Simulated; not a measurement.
**CH$_{10}$AsNSi: geometry relaxation (part 2 of 3)**

CH$_{10}$AsNSi; RKS PBE0-D4/def2-TZVP. The geometry is a transition state displaced along its imaginary mode. The reaction was set up to form Si1–As7 and C2–H6 and to break Si1–C2 and H6–As7 (atoms counted from 1 in the order of the input); sticks are drawn by distance alone.

Geometry of the input (Å):
```
Si -0.0535  0.1404  -0.6638
C  0.1451  -1.3175  0.5543
H  1.3469  0.6465  -0.6092
H  -1.4966  0.4228  -0.4268
N  -0.1597  0.0535  -2.3821
H  0.0507  0.2980  1.1665
As -0.0610  1.8801  1.3983
H  1.0849  -1.4288  1.1222
H  0.1527  -2.0824  -0.2223
H  -0.6777  -1.5708  1.2434
H  -1.0286  -0.0700  -2.8655
H  0.6487  0.0498  -2.9748
H  1.1434  1.5746  2.2643
H  -1.0953  1.4037  2.3956
```

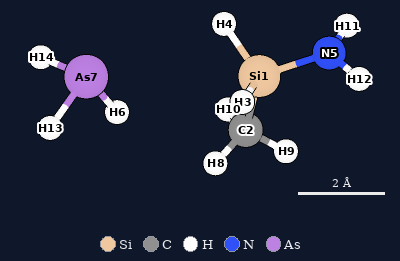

Fig. 1: The geometry at step 23 of the log (ball-and-stick view, seen at a tilt; atoms are numbered from 1 in the order of the input).

```
mean field -71396.90023355 eV, -2623.7876890258 hartree, gradient 1.7e-5 eV, S^2 0.000000; 1 other end points of the search recorded, 0 dependent functions left out
the calculation of the forces begins
reference -71396.90027141 eV, -2623.7876904171 hartree; 35, 35 occupied and 172, 172 virtual orbitals, 1466 factors
Total energy: -71397.11946530 eV, -2623.7957456442 hartree
Atom 0 at     0.075515    -0.008521    -1.038865 Å, force    -0.000204    -0.001026    -0.002376 eV/Å
Atom 1 at    -0.009348    -1.500004     0.087174 Å, force    -0.000254     0.003005     0.000845 eV/Å
Atom 2 at     1.466190     0.522835    -1.012221 Å, force     0.000385     0.000158     0.000186 eV/Å
Atom 3 at    -0.864980     1.025451    -0.523034 Å, force    -0.000616     0.000511     0.000432 eV/Å
Atom 4 at    -0.331180    -0.270234    -2.689399 Å, force     0.000865     0.000206     0.004271 eV/Å
Atom 5 at     1.101802     1.584508     1.733814 Å, force     0.000809    -0.000119     0.000047 eV/Å
Atom 6 at    -0.087377     2.243995     2.416235 Å, force    -0.001125     0.001705    -0.001927 eV/Å
Atom 7 at     0.279137    -1.228456     1.106800 Å, force    -0.000210    -0.000285    -0.000274 eV/Å
Atom 8 at     0.665199    -2.289132    -0.255113 Å, force     0.001416    -0.002039    -0.000892 eV/Å
Atom 9 at    -1.021514    -1.911496     0.121099 Å, force    -0.000902    -0.000521    -0.000180 eV/Å
Atom 10 at    -1.288283    -0.409127    -2.968214 Å, force    -0.000618     0.000142    -0.000863 eV/Å
Atom 11 at     0.300666    -0.754977    -3.304931 Å, force     0.000198    -0.000343    -0.001194 eV/Å
Atom 12 at     0.540976     2.075787     3.793549 Å, force     0.000791    -0.000606     0.001030 eV/Å
Atom 13 at    -0.826804     0.919571     2.533106 Å, force    -0.000536    -0.000787     0.000894 eV/Å
Dipole moment:    -0.058980    -0.343852    -0.114539 e Å
```

### Trajectory as extended XYZ (Å, eV, eV/Å), 34 of the 83 frames kept, from step=1 to step=83
```
14
Properties=species:S:1:pos:R:3:forces:R:3 step=1 energy=-71395.33097
Si   -0.0535    0.1404   -0.6638   -0.0153  -0.2458  -0.7335
C     0.1451   -1.3175    0.5543    0.1092  -1.2134  -0.0641
H     1.3469    0.6465   -0.6092   -0.0315   0.3509   0.0260
H    -1.4966    0.4228   -0.4268   -0.0305   0.3461   0.0374
N    -0.1597    0.0535   -2.3821    0.0807  -0.2566   0.5316
H     0.0507    0.2980    1.1665   -0.0610   0.9534   0.2565
As   -0.0610    1.8801    1.3983    0.0365   0.0334   0.3600
H     1.0849   -1.4288    1.1222   -0.1913   0.2315  -0.4125
H     0.1527   -2.0824   -0.2223    0.0660  -0.7730   0.0291
H    -0.6777   -1.5708    1.2434    0.0673   0.2429  -0.4113
H    -1.0286   -0.0700   -2.8655   -0.1051  -0.0761  -0.1765
H     0.6487    0.0498   -2.9748    0.0743  -0.0529  -0.1843
H     1.1434    1.5746    2.2643    0.1310   0.2465   0.3613
H    -1.0953    1.4037    2.3956   -0.1303   0.2130   0.3802
14
Properties=species:S:1:pos:R:3:forces:R:3 step=3 energy=-71396.50628
Si   -0.0518    0.0405   -0.7719   -0.0097  -0.2535  -0.3435
C     0.1458   -1.4973    0.3653   -0.0155  -0.2762  -0.5574
H     1.2323    0.8271   -0.6449   -0.4315  -0.0241   0.0711
H    -1.4165    0.6172   -0.4718    0.4402   0.0424   0.0120
N    -0.1498   -0.1372   -2.4725    0.0139  -0.2414  -0.1893
H     0.0442    0.4915    1.2847   -0.0162   0.6463   0.4960
As   -0.0506    1.9870    1.6719    0.0417  -0.3581   0.2306
H     1.0745   -1.4443    0.9486   -0.1446  -0.0618  -0.1477
H     0.1785   -2.4206   -0.2550   -0.0182   0.4804   0.3184
H    -0.6926   -1.5871    1.0689    0.1351  -0.0350  -0.1757
H    -1.0250   -0.1990   -2.9671    0.1635  -0.0625   0.0054
H     0.6531   -0.0714   -3.0774   -0.1563  -0.0855   0.0300
H     1.1501    1.7851    2.5963   -0.1332   0.1039   0.1335
H    -1.0921    1.6087    2.7250    0.1309   0.1251   0.1167
14
Properties=species:S:1:pos:R:3:forces:R:3 step=6 energy=-71396.99922
Si   -0.0615    0.0006   -0.9749    0.0088  -0.1270  -0.0139
C     0.1320   -1.4977    0.1496   -0.0158   0.1835  -0.0861
H     1.1018    0.9082   -0.7770    0.0146   0.0106  -0.0272
H    -1.3175    0.7157   -0.6176   -0.0190   0.0074  -0.0247
N    -0.1400   -0.3962   -2.6404   -0.0083   0.0452  -0.0376
H     0.0575    0.6974    1.6938    0.0070  -0.0489   0.0427
As   -0.0337    2.1474    2.1247   -0.0006   0.0914   0.1000
H     1.0503   -1.4558    0.7284    0.1696   0.0224   0.1230
H     0.1640   -2.4009   -0.4514    0.0052  -0.2007  -0.1822
H    -0.6980   -1.5951    0.8433   -0.1594  -0.0031   0.1503
H    -1.0022   -0.5196   -3.1382   -0.0293  -0.0070  -0.0131
H     0.6587   -0.3888   -3.2473    0.0306  -0.0027  -0.0197
H     1.1302    1.9787    3.0926    0.0096   0.0158  -0.0064
H    -1.0416    1.8062    3.2144   -0.0131   0.0133  -0.0051
14
Properties=species:S:1:pos:R:3:forces:R:3 step=8 energy=-71397.02254 accepted=F
Si   -0.0618   -0.0441   -1.0326   -0.0006   0.0808   0.0250
C     0.1317   -1.5693    0.0532   -0.0024   0.0114   0.0706
H     1.1042    0.8572   -0.8145   -0.0007  -0.0183   0.0206
H    -1.3160    0.6657   -0.6547    0.0070  -0.0206   0.0210
N    -0.1518   -0.3174   -2.7216    0.0157   0.2730   0.5789
H     0.0639    0.7964    1.8884   -0.0010   0.0217   0.0050
As   -0.0331    2.2650    2.2755    0.0003  -0.0400  -0.0401
H     1.0535   -1.5236    0.6395   -0.0196  -0.0213  -0.0168
H     0.1647   -2.4781   -0.5541   -0.0028   0.0333  -0.0023
H    -0.7029   -1.6636    0.7535    0.0229  -0.0212  -0.0192
H    -0.9948   -0.6001   -3.1641   -0.4190  -0.1929  -0.3254
H     0.6598   -0.4706   -3.2730    0.3980  -0.1290  -0.3799
H     1.1345    2.1294    3.2424   -0.0098   0.0107   0.0322
H    -1.0520    1.9533    3.3624    0.0119   0.0125   0.0302
14
Properties=species:S:1:pos:R:3:forces:R:3 step=11 energy=-71397.03632
Si   -0.0656   -0.0200   -1.0680    0.0034  -0.0214   0.0331
C     0.1272   -1.5423    0.0260    0.0007  -0.0052  -0.0019
H     1.1009    0.8784   -0.8523    0.0066   0.0069   0.0033
H    -1.3196    0.6871   -0.6916   -0.0070   0.0067   0.0045
N    -0.1555   -0.3060   -2.7608   -0.0032  -0.0305  -0.0889
H     0.0761    0.7625    2.0034    0.0005  -0.0002   0.0048
As   -0.0278    2.2459    2.3243   -0.0001  -0.0044  -0.0099
H     1.0495   -1.5030    0.6104   -0.0006   0.0000   0.0045
H     0.1608   -2.4483   -0.5854   -0.0011   0.0158  -0.0006
H    -0.7074   -1.6444    0.7236    0.0010   0.0003   0.0038
H    -0.9881   -0.6939   -3.1749    0.0392   0.0163   0.0151
H     0.6656   -0.5641   -3.2847   -0.0393   0.0104   0.0205
H     1.1328    2.1631    3.3066   -0.0096   0.0018   0.0065
H    -1.0489    1.9851    3.4233    0.0096   0.0033   0.0053
14
Properties=species:S:1:pos:R:3:forces:R:3 step=13 energy=-71397.03670
Si   -0.0661   -0.0239   -1.0809   -0.0001   0.0015  -0.0118
C     0.1267   -1.5427    0.0177   -0.0008   0.0020  -0.0021
H     1.1002    0.8759   -0.8655   -0.0023  -0.0025  -0.0047
H    -1.3198    0.6854   -0.7044    0.0024  -0.0021  -0.0044
N    -0.1563   -0.3124   -2.7762    0.0005   0.0124   0.0384
H     0.0803    0.7587    2.0492    0.0001   0.0015   0.0007
As   -0.0262    2.2477    2.3436    0.0005  -0.0100  -0.0076
H     1.0478   -1.5014    0.6039   -0.0015   0.0003  -0.0035
H     0.1620   -2.4483   -0.5936    0.0008  -0.0025   0.0038
H    -0.7088   -1.6444    0.7143    0.0007  -0.0003  -0.0040
H    -0.9862   -0.7057   -3.1872   -0.0273  -0.0054  -0.0038
H     0.6631   -0.5762   -3.2970    0.0276  -0.0013  -0.0076
H     1.1315    2.1833    3.3305   -0.0049   0.0028   0.0036
H    -1.0481    2.0046    3.4458    0.0045   0.0035   0.0030
14
Properties=species:S:1:pos:R:3:forces:R:3 step=16 energy=-71397.03705
Si   -0.0661   -0.0213   -1.0854   -0.0007   0.0097  -0.0014
C     0.1259   -1.5377    0.0157    0.0004  -0.0001   0.0057
H     1.1020    0.8772   -0.8757    0.0004  -0.0009   0.0049
H    -1.3192    0.6899   -0.7115    0.0016   0.0008   0.0061
N    -0.1585   -0.3128   -2.7788   -0.0015  -0.0180  -0.0258
H     0.0907    0.7142    2.1075   -0.0015   0.0212   0.0095
As   -0.0225    2.2165    2.3288    0.0032  -0.0170   0.0142
H     1.0408   -1.4888    0.6107    0.0000  -0.0001   0.0033
H     0.1736   -2.4446   -0.5925    0.0017  -0.0025  -0.0047
H    -0.7160   -1.6437    0.7038   -0.0011  -0.0018   0.0014
H    -0.9913   -0.7044   -3.1880    0.0248   0.0083   0.0037
H     0.6619   -0.5770   -3.2999   -0.0255   0.0043   0.0074
H     1.1276    2.2064    3.3274   -0.0053  -0.0020  -0.0121
H    -1.0489    2.0263    3.4380    0.0034  -0.0017  -0.0122
14
Properties=species:S:1:pos:R:3:forces:R:3 step=18 energy=-71397.03730
Si   -0.0656   -0.0213   -1.0858    0.0011   0.0035  -0.0010
C     0.1257   -1.5394    0.0135   -0.0003  -0.0090   0.0014
H     1.1046    0.8742   -0.8749    0.0015  -0.0014  -0.0021
H    -1.3163    0.6916   -0.7069    0.0010   0.0010   0.0006
N    -0.1616   -0.3106   -2.7798   -0.0031   0.0104   0.0245
H     0.0980    0.6898    2.1514   -0.0027   0.0267  -0.0004
As   -0.0186    2.1995    2.3165    0.0039  -0.0306   0.0152
H     1.0311   -1.4829    0.6227   -0.0064   0.0011  -0.0010
H     0.1925   -2.4438   -0.5973    0.0032   0.0055   0.0036
H    -0.7255   -1.6569    0.6885    0.0036  -0.0018  -0.0059
H    -0.9959   -0.6966   -3.1892   -0.0072  -0.0056  -0.0095
H     0.6564   -0.5738   -3.3035    0.0072  -0.0055  -0.0105
H     1.1272    2.2250    3.3199   -0.0100   0.0022  -0.0069
H    -1.0520    2.0454    3.4249    0.0083   0.0034  -0.0080
14
Properties=species:S:1:pos:R:3:forces:R:3 step=21 energy=-71397.02902 accepted=F
Si   -0.0539   -0.0337   -1.0875    0.0064  -0.0173  -0.0073
C     0.1272   -1.5696   -0.0119    0.0097  -0.3977   0.2644
H     1.1470    0.8259   -0.8962   -0.0009  -0.0141   0.0008
H    -1.2771    0.7077   -0.6736    0.0192   0.0001   0.0148
N    -0.1979   -0.3024   -2.7809   -0.0375  -0.0453  -0.0737
H     0.1175    0.6518    2.3004   -0.0118   0.1824  -0.0012
As    0.0120    2.1805    2.3022    0.0035  -0.1685   0.1388
H     0.9041   -1.4207    0.7679   -0.4281  -0.1186  -0.3762
H     0.4280   -2.4384   -0.6374   -0.1350   0.4487   0.3804
H    -0.8290   -1.8255    0.4950    0.5521   0.0967  -0.2827
H    -1.0571   -0.6451   -3.1821    0.0727   0.0284   0.0366
H     0.5990   -0.5852   -3.3297   -0.0581   0.0150   0.0422
H     1.1307    2.3040    3.3342   -0.0437  -0.0096  -0.0603
H    -1.0506    2.1510    3.3996    0.0515  -0.0002  -0.0766
14
Properties=species:S:1:pos:R:3:forces:R:3 step=23 energy=-71397.04804
Si   -0.0378   -0.0281   -1.1026   -0.0020  -0.0055   0.0079
C     0.1317   -1.5493   -0.0069    0.0150  -0.1722   0.1090
H     1.1797    0.8135   -0.9365   -0.0035  -0.0133  -0.0121
H    -1.2412    0.7380   -0.6756    0.0177   0.0038  -0.0019
N    -0.2096   -0.3177   -2.7908   -0.0159   0.0003   0.0176
H     0.0942    0.6672    2.2676    0.0001   0.0646  -0.0051
As   -0.0051    2.1879    2.3311   -0.0020  -0.0688   0.0259
H     0.8853   -1.3924    0.7798   -0.1936  -0.0442  -0.1627
H     0.4470   -2.4162   -0.6077   -0.0450   0.1893   0.1606
H    -0.8208   -1.8053    0.4813    0.2266   0.0338  -0.1292
H    -1.0733   -0.6667   -3.1723    0.0002   0.0058   0.0077
H     0.5775   -0.6149   -3.3436   -0.0010  -0.0018   0.0040
H     1.1297    2.2680    3.3448   -0.0246  -0.0016  -0.0056
H    -1.0572    2.1162    3.4315    0.0282   0.0098  -0.0162
14
Properties=species:S:1:pos:R:3:forces:R:3 step=26 energy=-71397.08313
Si    0.0088   -0.0385   -1.1092   -0.0484  -0.0836  -0.2042
C     0.1357   -1.5667   -0.0338    0.0754   0.1370   0.0113
H     1.3055    0.7006   -1.0294   -0.1176  -0.0156   0.0337
H    -1.1233    0.7917   -0.6013    0.1061   0.0092  -0.0314
N    -0.2826   -0.3210   -2.7860    0.0370   0.0459   0.0668
H     0.1098    0.7007    2.2864    0.0013  -0.0157  -0.0047
As    0.0120    2.2161    2.3590    0.0201   0.0187  -0.0122
H     0.5761   -1.2821    0.9275   -0.0444  -0.1339   0.0209
H     0.7765   -2.3216   -0.4977    0.0130   0.0252   0.0419
H    -0.8447   -2.0117    0.1489    0.0021  -0.0176   0.0136
H    -1.1829   -0.6226   -3.1195   -0.0147   0.0054   0.0264
H     0.4560   -0.6687   -3.3760   -0.0165   0.0126   0.0106
H     1.1194    2.2837    3.4016   -0.0056   0.0071   0.0120
H    -1.0662    2.1403    3.4296   -0.0080   0.0053   0.0153
14
Properties=species:S:1:pos:R:3:forces:R:3 step=28 energy=-71397.09928
Si   -0.0049   -0.0978   -1.0832   -0.0310  -0.0514   0.0023
C     0.1350   -1.6834   -0.0945   -0.0058   0.0118   0.0172
H     1.2699    0.6554   -0.9414    0.0183   0.0126   0.0065
H    -1.1312    0.7073   -0.5371   -0.0028   0.0026   0.0183
N    -0.3029   -0.2786   -2.7683    0.0135  -0.0092  -0.0058
H     0.2024    0.8958    2.2170    0.0082   0.0082  -0.0018
As    0.0851    2.4006    2.4125   -0.0027  -0.0224  -0.0051
H     0.3768   -1.4683    0.9512   -0.0030  -0.0006  -0.0140
H     0.9219   -2.3290   -0.4942    0.0088   0.0200   0.0014
H    -0.8013   -2.2475   -0.1120   -0.0041   0.0142  -0.0102
H    -1.2142   -0.5461   -3.1018   -0.0058   0.0053   0.0082
H     0.4192   -0.6243   -3.3787    0.0057   0.0034  -0.0124
H     1.1117    2.3857    3.5372   -0.0068  -0.0001   0.0006
H    -1.0674    2.2303    3.3932    0.0075   0.0056  -0.0052
14
Properties=species:S:1:pos:R:3:forces:R:3 step=31 energy=-71397.10262
Si   -0.0428   -0.0832   -1.0321    0.0151   0.0082  -0.0253
C     0.1188   -1.6781   -0.0654    0.0015   0.0124  -0.0145
H     1.2099    0.7029   -0.8517   -0.0181  -0.0122  -0.0017
H    -1.2005    0.6830   -0.4916    0.0070  -0.0055  -0.0045
N    -0.3025   -0.2444   -2.7259   -0.0084  -0.0067   0.0110
H     0.3234    0.8062    2.2016    0.0266   0.0223   0.0186
As    0.1743    2.3190    2.2863   -0.0280  -0.0032   0.0888
H     0.2856   -1.4719    0.9957   -0.0021  -0.0072   0.0065
H     0.9622   -2.2709   -0.4293    0.0000  -0.0041   0.0039
H    -0.7854   -2.2859   -0.1538    0.0001  -0.0004   0.0038
H    -1.2048   -0.5155   -3.0809    0.0117   0.0024   0.0005
H     0.4356   -0.5547   -3.3367   -0.0098   0.0098   0.0183
H     1.0835    2.4026    3.5086    0.0022  -0.0257  -0.0560
H    -1.0574    2.1910    3.1753    0.0020   0.0101  -0.0494
14
Properties=species:S:1:pos:R:3:forces:R:3 step=33 energy=-71397.10449
Si   -0.0450   -0.0889   -1.0344    0.0017  -0.0050  -0.0009
C     0.1121   -1.6884   -0.0754   -0.0015  -0.0022  -0.0033
H     1.2116    0.6892   -0.8600    0.0020   0.0018  -0.0023
H    -1.1952    0.6791   -0.4821   -0.0012   0.0030   0.0088
N    -0.3147   -0.2410   -2.7262    0.0003   0.0023   0.0008
H     0.4138    0.8052    2.2803    0.0021   0.0031  -0.0026
As    0.2072    2.3129    2.2914   -0.0004  -0.0013   0.0027
H     0.2806   -1.4891    0.9870   -0.0015   0.0013   0.0034
H     0.9513   -2.2853   -0.4421    0.0005   0.0001  -0.0008
H    -0.7955   -2.2911   -0.1646   -0.0003  -0.0006   0.0016
H    -1.2126   -0.5248   -3.0813   -0.0013  -0.0015  -0.0028
H     0.4274   -0.5243   -3.3443    0.0006   0.0006  -0.0001
H     1.0388    2.4659    3.5582   -0.0020  -0.0001   0.0020
H    -1.0799    2.1808    3.0936    0.0010  -0.0015  -0.0065
14
Properties=species:S:1:pos:R:3:forces:R:3 step=36 energy=-71397.10476
Si   -0.0447   -0.0894   -1.0324    0.0033   0.0006  -0.0023
C     0.1113   -1.6896   -0.0745    0.0017  -0.0039  -0.0031
H     1.2137    0.6866   -0.8619    0.0018  -0.0005   0.0005
H    -1.1910    0.6804   -0.4738   -0.0007   0.0020   0.0012
N    -0.3173   -0.2389   -2.7242   -0.0063   0.0009   0.0056
H     0.4251    0.8097    2.2725    0.0031   0.0017  -0.0039
As    0.2129    2.3165    2.2900    0.0000  -0.0024   0.0053
H     0.2797   -1.4906    0.9879   -0.0006   0.0009   0.0020
H     0.9503   -2.2866   -0.4415   -0.0004  -0.0007   0.0005
H    -0.7966   -2.2920   -0.1637   -0.0008   0.0003   0.0005
H    -1.2145   -0.5260   -3.0787    0.0008  -0.0011  -0.0012
H     0.4252   -0.5184   -3.3435    0.0004   0.0016   0.0008
H     1.0290    2.4642    3.5676   -0.0029   0.0010   0.0008
H    -1.0830    2.1744    3.0762    0.0007  -0.0002  -0.0066
14
Properties=species:S:1:pos:R:3:forces:R:3 step=38 energy=-71397.10609
Si   -0.0395   -0.0907   -1.0135   -0.0124   0.0058  -0.0234
C     0.1064   -1.6992   -0.0687    0.0082  -0.0068   0.0026
H     1.2321    0.6676   -0.8631    0.0018  -0.0032   0.0028
H    -1.1630    0.6901   -0.4222    0.0042   0.0012  -0.0112
N    -0.3385   -0.2214   -2.7034    0.0047  -0.0042   0.0205
H     0.5235    0.8356    2.2305    0.0130   0.0166  -0.0033
As    0.2597    2.3346    2.2729   -0.0644  -0.0336   0.1404
H     0.2810   -1.5070    0.9941    0.0020  -0.0016  -0.0018
H     0.9378   -2.3020   -0.4432   -0.0019  -0.0016   0.0015
H    -0.8077   -2.2925   -0.1556   -0.0009   0.0043  -0.0030
H    -1.2320   -0.5287   -3.0508    0.0103   0.0025   0.0054
H     0.4038   -0.4707   -3.3364   -0.0166   0.0053   0.0112
H     0.9425    2.4650    3.6348   -0.0474  -0.0105  -0.0877
H    -1.1061    2.1193    2.9247    0.0993   0.0259  -0.0540
14
Properties=species:S:1:pos:R:3:forces:R:3 step=41 energy=-71397.10772 accepted=F
Si   -0.0113   -0.0788   -0.9697    0.0132   0.0056  -0.0003
C     0.1093   -1.7022   -0.0457   -0.0014  -0.0179  -0.0075
H     1.2914    0.6337   -0.8536   -0.0177  -0.0090  -0.0049
H    -1.0881    0.7375   -0.3392    0.0131  -0.0100  -0.0020
N    -0.3723   -0.1826   -2.6481   -0.0151  -0.0077  -0.0006
H     0.7196    0.8699    2.1633   -0.0292   0.0663  -0.0046
As    0.3076    2.3379    2.2213   -0.1484  -0.1120   0.2628
H     0.3312   -1.5321    1.0127   -0.0098  -0.0024  -0.0234
H     0.9019   -2.3328   -0.4598   -0.0265   0.0208   0.0130
H    -0.8317   -2.2570   -0.1078    0.0282   0.0101   0.0109
H    -1.2876   -0.4575   -2.9653    0.0188   0.0077   0.0054
H     0.3374   -0.4491   -3.3103   -0.0036   0.0006   0.0040
H     0.7262    2.4373    3.6945   -0.0536   0.0028  -0.1834
H    -1.1338    1.9760    2.6077    0.2320   0.0450  -0.0695
14
Properties=species:S:1:pos:R:3:forces:R:3 step=43 energy=-71397.11024
Si   -0.0062   -0.0812   -0.9779    0.0018   0.0030   0.0025
C     0.1092   -1.7027   -0.0504   -0.0003  -0.0124  -0.0029
H     1.3003    0.6244   -0.8678   -0.0105  -0.0061  -0.0034
H    -1.0760    0.7415   -0.3441    0.0108  -0.0069  -0.0031
N    -0.3750   -0.1868   -2.6544   -0.0083  -0.0099  -0.0144
H     0.7299    0.8769    2.1843   -0.0120   0.0363   0.0189
As    0.3044    2.3389    2.2412   -0.0818  -0.0337   0.1022
H     0.3349   -1.5293    1.0063   -0.0036  -0.0018  -0.0128
H     0.8975   -2.3380   -0.4643   -0.0168   0.0134   0.0092
H    -0.8338   -2.2541   -0.1064    0.0171   0.0080   0.0045
H    -1.2945   -0.4524   -2.9675    0.0228   0.0079   0.0078
H     0.3295   -0.4625   -3.3188   -0.0136   0.0050   0.0122
H     0.7117    2.4592    3.7103   -0.0378  -0.0253  -0.0971
H    -1.1319    1.9664    2.6094    0.1322   0.0227  -0.0236
```

The PBE0-D4/def2-TZVP run behind this (14 atoms in its input) needed 3.4 min of wall time on 8 threads of Arm Neoverse V1. Launch command: `dft run in.yaml --threads 8 --pin off --events-out ev --progress --plain --max-ram 19148MiB`. The host was shared, so the time is rough. The program was a development build.
